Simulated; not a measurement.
C2H8BNO2

```xyz
14

C    -1.9560    0.4992   -0.2517
O    -0.6380    0.4911    0.2293
B     0.2855   -0.3973   -0.2645
N    -0.0094   -1.3463   -1.2672
O     1.5578   -0.3660    0.2378
C     1.9009    0.5620    1.2399
H    -2.5061    1.2783    0.2774
H    -2.4573   -0.4591   -0.0715
H    -1.9928    0.7203   -1.3249
H     0.6936   -1.9789   -1.6021
H    -0.9063   -1.4519   -1.7008
H     1.7632    1.5921    0.8979
H     1.2997    0.4191    2.1427
H     2.9524    0.4080    1.4863
```

Geometry: PBE0-D4/def2-TZVP.

Theory: RKS PBE0-D4/def2-TZVPP.

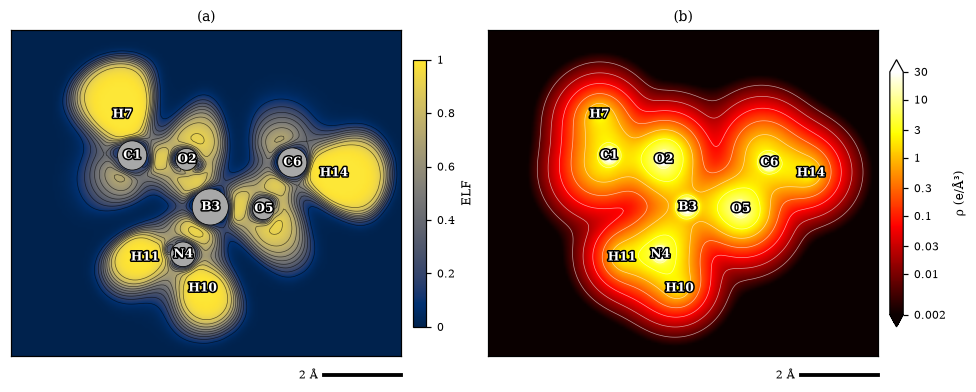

Figure 1. (a) ELF; (b) total electron density on the plane of atoms O2, C1 and H7. Grey discs cover the atomic cores in the ELF map.

Question: Interpret the plot.

Answer: The plane passes through C, O, B, N and H nuclei. B–O (1.37 Å): ρ is about 2.1 e/Å³ halfway; the ELF peaks at about 0.90 between the atoms, as expected for a polar covalent bond. C–O (1.40 Å): ρ at the midpoint is about 2.1 e/Å³, with its minimum of 1.8 e/Å³ about 0.5 Å from C; the ELF peaks at about 0.90 between the atoms; a polar covalent bond. B–N (1.41 Å): ρ is about 1.9 e/Å³ halfway; the ELF peaks at about 0.95 between the atoms: a polar covalent bond. N–H (1.00 Å): ρ is about 2.9 e/Å³ halfway; the ELF climbs to about 1 towards the hydrogen, as it does in any bond to H: an ordinary covalent bond to hydrogen. C–H (1.09 Å): the density is about 2.1 e/Å³ at the midpoint; the ELF climbs to about 1 towards the hydrogen: a covalent bond by its length. The ELF also peaks beside O5 and O2, away from the bonds: lone-pair regions.

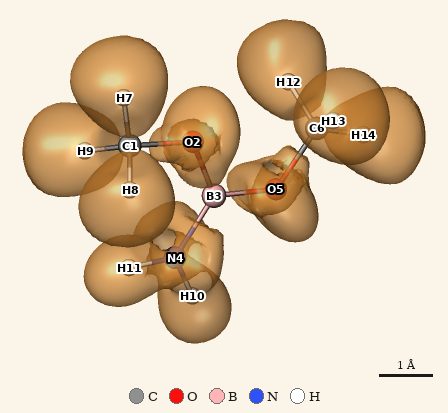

Figure 2. Isosurface of the electron localisation function at 0.75 (orange), seen at a tilt. Only the valence region is drawn (cores and ρ < 0.01 e/Å³ removed).

Question: Where are the electrons localised?

Answer: The ELF exceeds this value in six regions around hydrogen nuclei, two regions on O in which the atom's valence shell and bonds are merged and one joined region spread over several atoms (H, N), in which their bonds and any lone pairs are merged.

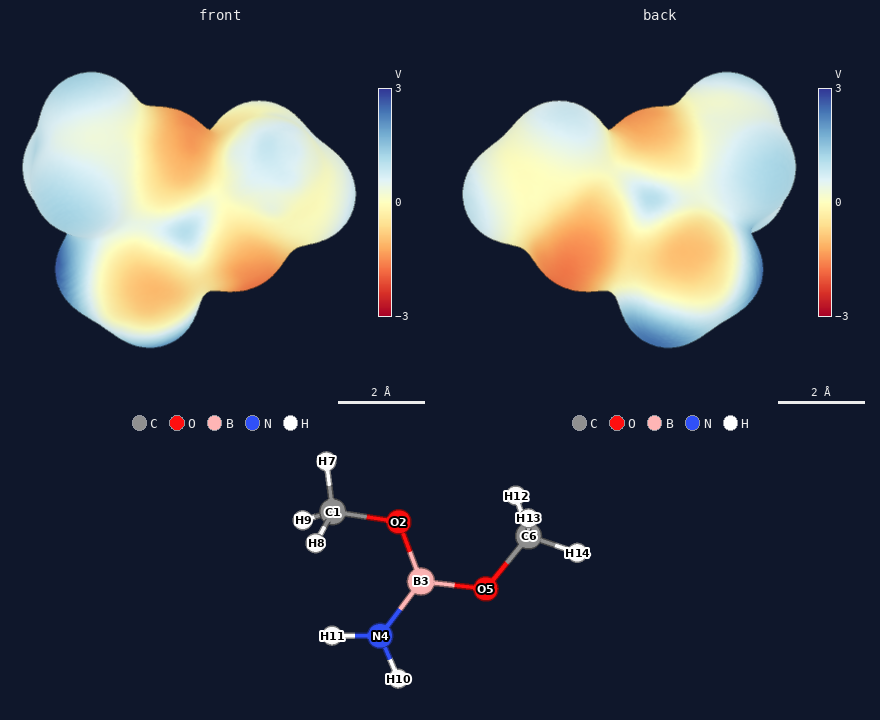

Figure 3. The electrostatic potential painted on the density surface at 0.004 e/bohr³, seen from the front and from behind; the colour scale runs from red (negative) to blue (positive). The bare structure is drawn below in the same view.

Question: Where is the surface potential most negative and most positive?

Answer: The most negative region (about −1.7 V, or −39 kcal/mol for a unit charge) lies over O5, the most positive (about +2.5 V, or +58 kcal/mol for a unit charge) over H11. O5 is a likely acceptor of a hydrogen bond.

Cost: a run of the PBE0-D4/def2-TZVPP single point behind this (14 atoms in its input) took 2 s on 8 threads of Arm Neoverse V1. The command was `dft run in.yaml --threads 8 --pin off --events-out ev --progress --plain --max-ram 18278MiB`. The host was shared, so the time is rough. The program was a development build.
